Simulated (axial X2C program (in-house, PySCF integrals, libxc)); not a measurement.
SeCl⁺: relativistic diatomic calculation

- system: SeCl⁺, single determinant with Ω = 1.
- method: HF, two-component X2C with atomic mean-field Coulomb and Gaunt terms, Se dyall-cv3z, Cl dyall-av3z (cores contracted) (axial X2C program (in-house, PySCF integrals, libxc))

### Input file
```
{"zs": [34, 17], "q": 1, "bas": ["dyall-cv3z", "dyall-av3z"], "levels": ["PBE0", "HF", "B97-3"], "cc": true, "r0": 2.15, "thr": -2.0, "nmax": 90, "npts": 10, "nst": 2, "ntry": 6}
```

The line is the task of a batch: nuclear charges, charge, bases, the levels to run, a first guess of the distance and further settings. This report covers HF with spin-orbit coupling. The log is that of the reference distance 2.037 Å.

Hardware: 1 thread of Arm Neoverse V2, 128 GiB of memory available, shared host.

The run was one of a batch that the task file lists, launched with:
```bash
python <driver script> task.json out
```

### The program's output
```
two-component X2C + atomic mean field  HF
basis functions 164  fitting functions 897  grid points 5078
iter        total energy     max residual
   1      -2887.856231528     1.66e-01
   2      -2887.882719369     5.31e-03
   3      -2887.884575517     2.61e-03
   4      -2887.885099644     1.47e-03
   5      -2887.885361294     9.50e-04
   6      -2887.885508058     4.72e-04
   7      -2887.885529323     1.46e-04
   8      -2887.885531813     5.23e-05
   9      -2887.885532001     3.01e-05
  10      -2887.885532053     1.46e-05
  11      -2887.885532069     8.09e-06
  12      -2887.885532076     4.72e-06
  13      -2887.885532078     1.40e-06
  14      -2887.885532079     3.34e-07
converged
one-electron -4297.71750405  Coulomb 1374.98967990  exact exchange -114.34115567  xc functional 0.00000000  nuclear repulsion 150.15435833  atomic mean-field constant -0.97091058
correlated 12  virtual 212  natural virtual 90  E(MP2) -0.299284489  MP2 remainder -0.009562682
iter   CCSD correlation   residual
   1     -0.308532131   1.16e-01
   2     -0.317045529   4.64e-02
   3     -0.319460552   2.29e-02
   4     -0.319741466   1.14e-02
   5     -0.319965160   5.11e-03
   6     -0.319974835   1.75e-03
   7     -0.319977690   4.60e-04
   8     -0.319979641   1.46e-04
   9     -0.319977847   5.42e-05
  10     -0.319978343   2.48e-05
  11     -0.319978220   1.14e-05
  12     -0.319978408   5.21e-06
  13     -0.319978384   2.33e-06
  14     -0.319978385   1.09e-06
(T) -0.015229792742266983  T1 0.0360  D1 0.0824  max T2 0.084
```

### The points of the curve

```tsv
R (Å)	E (hartree)	dipole (D; origin at the first atom, positive when the second is positive)	highest filled (eV)	lowest empty (eV)
1.772	−2887.836180	2.79	−18.02	−6.87
1.854	−2887.865424	2.52	−18.28	−7.10
1.915	−2887.877702	2.31	−18.46	−7.26
1.976	−2887.883902	2.11	−18.60	−7.40
2.037	−2887.885532	1.92	−18.72	−7.52
2.108	−2887.883241	1.73	−18.82	−7.63
2.180	−2887.877866	1.59	−18.87	−7.71
2.271	−2887.868618	1.52	−18.88	−7.74
2.383	−2887.858438	1.61	−18.82	−7.67
2.546	−2887.850155	1.67	−18.69	−7.60
```

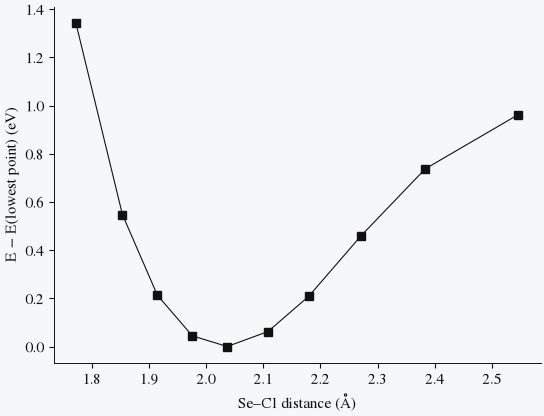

Fig. 1: Energy at 10 bond lengths, for one set of occupations held fixed; the line joins the points. A polynomial of degree 6 through 9 points gives rₑ = 2.033 Å, ωₑ = 527.7 cm⁻¹, ωₑxₑ = 1.9 cm⁻¹ and Bₑ = 0.1677 cm⁻¹. The minimum lies 1.11 eV below Se⁺ + Cl, each computed as one determinant at the same level.

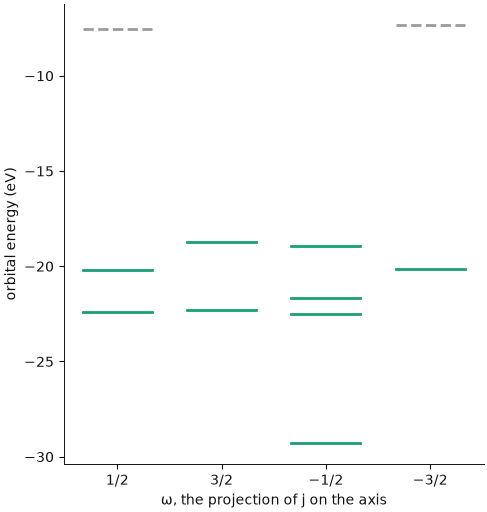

Fig. 2: Orbital energies near the frontier at 2.04 Å, filled (solid) and empty (dashed). The highest filled spinor (3/2; 47 % Se p, 45 % Cl p) lies at −18.72 eV, the lowest empty one (1/2; 77 % Se p, 11 % Cl p) at −7.52 eV.

### Results in brief

- outcome: converged
- bond length rₑ: 2.033 Å
- ωₑ: 527.7 cm⁻¹
- energy at the minimum: −2887.88554 hartree
- depth below the fragments: 1.11 eV
- wall time: 4.4 s
- peak memory: 0.74 GiB

### Notes

Hartree–Fock lacks correlation, so it usually binds too weakly.
